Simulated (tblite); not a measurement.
# Geometry relaxation, with input and output: C4H16Si4 (part 1 of 2)

C4H16Si4, computed with GFN2-xTB geometry optimisation, gas phase (tblite 0.8.0).

It belongs to a series of runs on one base structure; here: H on Si replaced by cBu.

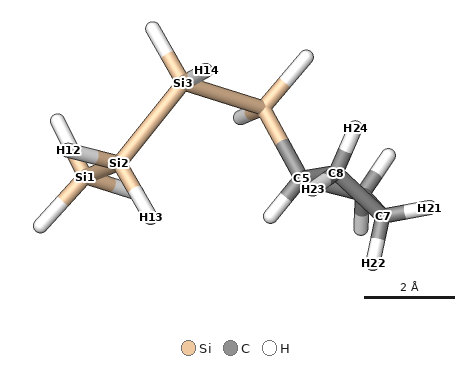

Fig. 1: The starting structure (stick view, seen at a tilt; atoms are numbered from 1 in the order of the input).

### Key numbers

```tsv
quantity	value
outcome	converged
total energy	−641.6773 eV
hardware	1 CPU thread, shared host
wall time	1.1 s
peak memory	0.18 GiB
```

### The input
```
{"job": {"kind": "relax", "xc": "GFN2-xTB", "basis": "xTB"}, "charge": 0, "multiplicity": 1}
Si     3.606700     1.293400    -0.513800
Si     2.379400     0.898800     1.383900
Si     1.537600    -1.230100     1.228300
Si     0.135700    -1.279800    -0.615400
C     -1.254200     0.006400    -0.409600
C     -2.416900    -0.089000    -1.442500
C     -3.354500     0.328200    -0.293000
C     -2.304800    -0.269100     0.682100
H      4.251800     2.629400    -0.449500
H      4.645700     0.259500    -0.682900
H      2.698100     1.263100    -1.699000
H      3.245100     1.001800     2.605000
H      1.269100     1.881000     1.542800
H      0.764000    -1.566500     2.453400
H      2.626700    -2.210600     1.084000
H      0.926300    -1.001900    -1.818800
H     -0.444900    -2.644700    -0.746900
H     -0.838200     1.016300    -0.352800
H     -2.366200     0.615500    -2.272400
H     -2.619900    -1.089700    -1.823600
H     -4.341700    -0.145200    -0.279800
H     -3.482000     1.411900    -0.186900
H     -2.174200     0.279200     1.629700
H     -2.500500    -1.338000     0.905300
```

The first line tells a small driver script what to run in tblite; the rest is the geometry in Å.

Launched with:
```bash
OMP_NUM_THREADS=1 python <driver script> task.json out
```

### What the program printed
```
step      E/eV     max force
  0    -641.36584    1.502
  1    -641.45976    0.664
  2    -641.52015    0.561
  3    -641.54454    0.321
  4    -641.56014    0.255
  5    -641.57016    0.232
  6    -641.58149    0.289
  7    -641.59544    0.337
  8    -641.61007    0.302
  9    -641.62050    0.200
 10    -641.62604    0.159
 11    -641.62894    0.102
 12    -641.63080    0.081
 13    -641.63209    0.074
 14    -641.63323    0.083
 15    -641.63461    0.105
 16    -641.63632    0.100
 17    -641.63813    0.107
 18    -641.63974    0.114
 19    -641.64123    0.095
 20    -641.64284    0.092
 21    -641.64449    0.085
 22    -641.64592    0.073
 23    -641.64720    0.073
 24    -641.64857    0.079
 25    -641.65007    0.077
 26    -641.65141    0.073
 27    -641.65248    0.069
 28    -641.65348    0.074
 29    -641.65473    0.077
 30    -641.65623    0.093
 31    -641.65767    0.094
 32    -641.65894    0.091
 33    -641.66028    0.082
 34    -641.66181    0.109
 35    -641.66331    0.109
 36    -641.66449    0.077
 37    -641.66543    0.075
 38    -641.66636    0.080
 39    -641.66725    0.068
 40    -641.66787    0.043
 41    -641.66825    0.042
 42    -641.66861    0.040
 43    -641.66905    0.054
 44    -641.66955    0.054
 45    -641.66999    0.048
 46    -641.67030    0.033
 47    -641.67054    0.046
 48    -641.67076    0.041
 49    -641.67097    0.030
 50    -641.67114    0.027
 51    -641.67130    0.038
 52    -641.67146    0.045
 53    -641.67162    0.036
 54    -641.67176    0.030
 55    -641.67185    0.022
 56    -641.67194    0.028
 57    -641.67203    0.030
 58    -641.67216    0.029
 59    -641.67228    0.023
 60    -641.67238    0.022
 61    -641.67246    0.021
 62    -641.67255    0.026
 63    -641.67267    0.029
 64    -641.67281    0.024
 65    -641.67292    0.024
 66    -641.67302    0.022
 67    -641.67312    0.027
 68    -641.67327    0.031
 69    -641.67346    0.030
 70    -641.67369    0.037
 71    -641.67395    0.036
 72    -641.67424    0.033
 73    -641.67452    0.032
 74    -641.67477    0.031
 75    -641.67500    0.028
 76    -641.67525    0.034
 77    -641.67553    0.040
 78    -641.67580    0.038
 79    -641.67601    0.027
 80    -641.67617    0.029
 81    -641.67627    0.040
 82    -641.67640    0.029
 83    -641.67652    0.019
 84    -641.67659    0.019
 85    -641.67667    0.017
 86    -641.67675    0.018
 87    -641.67683    0.015
 88    -641.67688    0.017
 89    -641.67692    0.018
 90    -641.67696    0.017
 91    -641.67699    0.013
 92    -641.67703    0.016
 93    -641.67708    0.020
 94    -641.67715    0.023
 95    -641.67723    0.022
 96    -641.67729    0.016
 97    -641.67732    0.010
```

### Trajectory as extended XYZ (Å, eV, eV/Å), 9 of the 98 frames kept, from step=0 to step=97
```
24
Properties=species:S:1:pos:R:3:forces:R:3 step=0 energy=-641.36584
Si    3.6067    1.2934   -0.5138    0.0030   0.3930  -0.2570
Si    2.3794    0.8988    1.3839    0.2280   0.1550   0.5460
Si    1.5376   -1.2301    1.2283   -0.4880  -0.0960   0.1700
Si    0.1357   -1.2798   -0.6154    0.1030  -0.4760   0.3550
C    -1.2542    0.0064   -0.4096    0.0720  -1.3860  -0.5730
C    -2.4169   -0.0890   -1.4425    0.1240   1.2340   0.3330
C    -3.3545    0.3282   -0.2930   -0.2180  -0.9070   0.2040
C    -2.3048   -0.2691    0.6821   -0.3660   0.8570   0.3460
H     4.2518    2.6294   -0.4495   -0.0650  -0.3560  -0.1950
H     4.6457    0.2595   -0.6829   -0.1360   0.2150  -0.0710
H     2.6981    1.2631   -1.6990    0.4030   0.0330   0.2910
H     3.2451    1.0018    2.6050   -0.3340   0.1690  -0.3320
H     1.2691    1.8810    1.5428    0.3160  -0.1700   0.0650
H     0.7640   -1.5665    2.4534    0.2610  -0.1150  -0.2040
H     2.6267   -2.2106    1.0840   -0.1150   0.0080   0.1220
H     0.9263   -1.0019   -1.8188   -0.1440   0.0080  -0.1410
H    -0.4449   -2.6447   -0.7469   -0.0290   0.3670  -0.1600
H    -0.8382    1.0163   -0.3528   -0.3100  -0.0980   0.0320
H    -2.3662    0.6155   -2.2724    0.0170  -0.0970  -0.1250
H    -2.6199   -1.0897   -1.8236    0.1410   0.1060   0.2130
H    -4.3417   -0.1452   -0.2798    0.0620   0.1030  -0.0020
H    -3.4820    1.4119   -0.1869    0.2090  -0.3220  -0.0730
H    -2.1742    0.2792    1.6297   -0.0140  -0.2820  -0.2460
H    -2.5005   -1.3380    0.9053    0.2810   0.6560  -0.2980
24
Properties=species:S:1:pos:R:3:forces:R:3 step=12 energy=-641.63080
Si    3.6180    1.3493   -0.5027    0.0140  -0.0300   0.0500
Si    2.4214    0.8899    1.4282   -0.0270  -0.0140  -0.0750
Si    1.4768   -1.2330    1.2707    0.0700   0.0200  -0.0010
Si    0.1190   -1.3589   -0.6012    0.0010   0.0130  -0.0040
C    -1.2574   -0.0634   -0.4333    0.0130  -0.0270  -0.0070
C    -2.4212   -0.0513   -1.4424    0.0460   0.0170  -0.0210
C    -3.3659    0.2976   -0.2881   -0.0080  -0.0300  -0.0270
C    -2.3069   -0.2408    0.6787    0.0370   0.0220   0.0280
H     4.3051    2.6397   -0.5407    0.0110   0.0270   0.0030
H     4.6393    0.3210   -0.7168    0.0470   0.0050   0.0150
H     2.7679    1.2954   -1.6943   -0.0430   0.0410   0.0070
H     3.2267    1.1049    2.6388    0.0390  -0.0170   0.0000
H     1.3422    1.8794    1.5955   -0.0130   0.0160  -0.0030
H     0.7938   -1.6672    2.4985   -0.0390   0.0140  -0.0020
H     2.5691   -2.2146    1.1488   -0.0130  -0.0020  -0.0060
H     0.8412   -1.0253   -1.8407    0.0050  -0.0440   0.0200
H    -0.5222   -2.6554   -0.8502   -0.0450  -0.0370  -0.0110
H    -0.8288    0.9416   -0.3648    0.0010  -0.0350  -0.0180
H    -2.3548    0.6494   -2.2712   -0.0090   0.0400  -0.0180
H    -2.6171   -1.0489   -1.8338   -0.0150   0.0270  -0.0340
H    -4.3433   -0.1783   -0.2794   -0.0420  -0.0540   0.0010
H    -3.4941    1.3742   -0.1847   -0.0150  -0.0020   0.0020
H    -2.1497    0.3078    1.6037    0.0060   0.0340   0.0640
H    -2.4706   -1.2933    0.9089   -0.0190   0.0160   0.0400
24
Properties=species:S:1:pos:R:3:forces:R:3 step=24 energy=-641.64857
Si    3.6468    1.3722   -0.4904   -0.0010   0.0360  -0.0540
Si    2.4229    0.8860    1.4061    0.0140   0.0030   0.0780
Si    1.4712   -1.2368    1.2564   -0.0310   0.0010   0.0350
Si    0.0913   -1.4104   -0.5964    0.0130  -0.0540  -0.0010
C    -1.2569   -0.0889   -0.4367   -0.0150   0.0480   0.0220
C    -2.4173   -0.0380   -1.4456   -0.0380   0.0200  -0.0320
C    -3.3738    0.2746   -0.2887   -0.0020  -0.0250   0.0080
C    -2.3001   -0.2241    0.6873   -0.0390   0.0200   0.0280
H     4.3316    2.6649   -0.5353   -0.0040   0.0210   0.0360
H     4.6860    0.3624   -0.7103   -0.0140  -0.0040  -0.0240
H     2.7579    1.3514   -1.6567    0.0380  -0.0140  -0.0280
H     3.2542    1.0873    2.6067   -0.0320  -0.0360  -0.0100
H     1.3550    1.8871    1.5931    0.0110  -0.0230  -0.0090
H     0.7623   -1.6459    2.4806    0.0060   0.0230   0.0010
H     2.5545   -2.2284    1.1603    0.0110  -0.0140  -0.0070
H     0.8381   -1.1114   -1.8256    0.0150  -0.0030  -0.0640
H    -0.5886   -2.6856   -0.8618   -0.0070  -0.0340   0.0420
H    -0.7938    0.8986   -0.3793    0.0290   0.0550   0.0100
H    -2.3446    0.7085   -2.2320    0.0090   0.0320  -0.0630
H    -2.6193   -1.0074   -1.8979    0.0010  -0.0120  -0.0030
H    -4.3277   -0.2510   -0.2804    0.0090   0.0030  -0.0060
H    -3.5558    1.3454   -0.1879   -0.0050  -0.0710   0.0060
H    -2.1393    0.3707    1.5841    0.0220   0.0180   0.0330
H    -2.4661   -1.2613    0.9778    0.0120   0.0080   0.0020
24
Properties=species:S:1:pos:R:3:forces:R:3 step=36 energy=-641.66449
Si    3.6652    1.4144   -0.4948    0.0020  -0.0230  -0.0020
Si    2.4376    0.8565    1.3892    0.0210   0.0400  -0.0520
Si    1.4483   -1.2424    1.2410    0.0130  -0.0140   0.0070
Si    0.0566   -1.4554   -0.5958   -0.0090   0.0170  -0.0030
C    -1.2464   -0.0814   -0.4454   -0.0200   0.0490   0.0010
C    -2.4077   -0.0044   -1.4555   -0.0420  -0.0090   0.0090
C    -3.3800    0.2359   -0.2922   -0.0090  -0.0290   0.0100
C    -2.2819   -0.1903    0.6930   -0.0070   0.0090  -0.0100
H     4.3298    2.7211   -0.4579   -0.0220  -0.0400   0.0030
H     4.7113    0.4182   -0.7509    0.0020   0.0320   0.0150
H     2.8151    1.4131   -1.6915    0.0070   0.0250   0.0300
H     3.2528    1.0006    2.6062    0.0080   0.0060  -0.0080
H     1.3792    1.8634    1.5881   -0.0030   0.0080   0.0130
H     0.7344   -1.5865    2.4800   -0.0080  -0.0210   0.0180
H     2.5173   -2.2509    1.1733    0.0020  -0.0330   0.0040
H     0.7853   -1.2465   -1.8561   -0.0090   0.0170  -0.0230
H    -0.6523   -2.7288   -0.7757   -0.0400  -0.0230   0.0270
H    -0.7452    0.8882   -0.3915    0.0150   0.0330  -0.0030
H    -2.3525    0.7819   -2.2077    0.0420  -0.0050   0.0350
H    -2.5898   -0.9515   -1.9621    0.0040  -0.0020   0.0170
H    -4.2851   -0.3695   -0.2948   -0.0040   0.0080   0.0140
H    -3.6592    1.2845   -0.1802    0.0320  -0.0640  -0.0280
H    -2.1283    0.4598    1.5540    0.0180   0.0070  -0.0300
H    -2.4161   -1.2103    1.0548    0.0070   0.0150  -0.0450
24
Properties=species:S:1:pos:R:3:forces:R:3 step=48 energy=-641.67076
Si    3.6761    1.4296   -0.4958   -0.0040   0.0110   0.0140
Si    2.4405    0.8408    1.3695    0.0070  -0.0040   0.0140
Si    1.4404   -1.2583    1.2351    0.0160   0.0210   0.0100
Si    0.0319   -1.4711   -0.5895   -0.0330   0.0180  -0.0160
C    -1.2382   -0.0636   -0.4532    0.0110   0.0020  -0.0020
C    -2.4025    0.0055   -1.4609    0.0290  -0.0030   0.0030
C    -3.3815    0.2042   -0.2957    0.0030  -0.0090  -0.0150
C    -2.2660   -0.1662    0.6906    0.0050   0.0040  -0.0030
H     4.3240    2.7398   -0.4097    0.0040   0.0080  -0.0010
H     4.7436    0.4617   -0.7613   -0.0040  -0.0040  -0.0020
H     2.8380    1.4675   -1.6981   -0.0010  -0.0060   0.0040
H     3.2648    0.9671    2.5835    0.0050   0.0020  -0.0130
H     1.3933    1.8559    1.5940    0.0020  -0.0190  -0.0060
H     0.7236   -1.5769    2.4808   -0.0050  -0.0120   0.0000
H     2.4885   -2.2903    1.1844    0.0070  -0.0060  -0.0090
H     0.7250   -1.3088   -1.8781   -0.0060  -0.0150   0.0150
H    -0.7211   -2.7309   -0.6980    0.0000   0.0220  -0.0060
H    -0.7243    0.9005   -0.4113    0.0060   0.0020  -0.0030
H    -2.3508    0.8159   -2.1867   -0.0180  -0.0130   0.0020
H    -2.5603   -0.9294   -1.9967   -0.0090  -0.0010   0.0160
H    -4.2566   -0.4430   -0.2892   -0.0080  -0.0110  -0.0110
H    -3.7105    1.2372   -0.1945    0.0060  -0.0030   0.0060
H    -2.1211    0.5121    1.5304    0.0000   0.0060  -0.0040
H    -2.3684   -1.1797    1.0780   -0.0140   0.0080   0.0050
```

Hardware: one thread of Arm Neoverse V2. The machine was shared with other jobs.
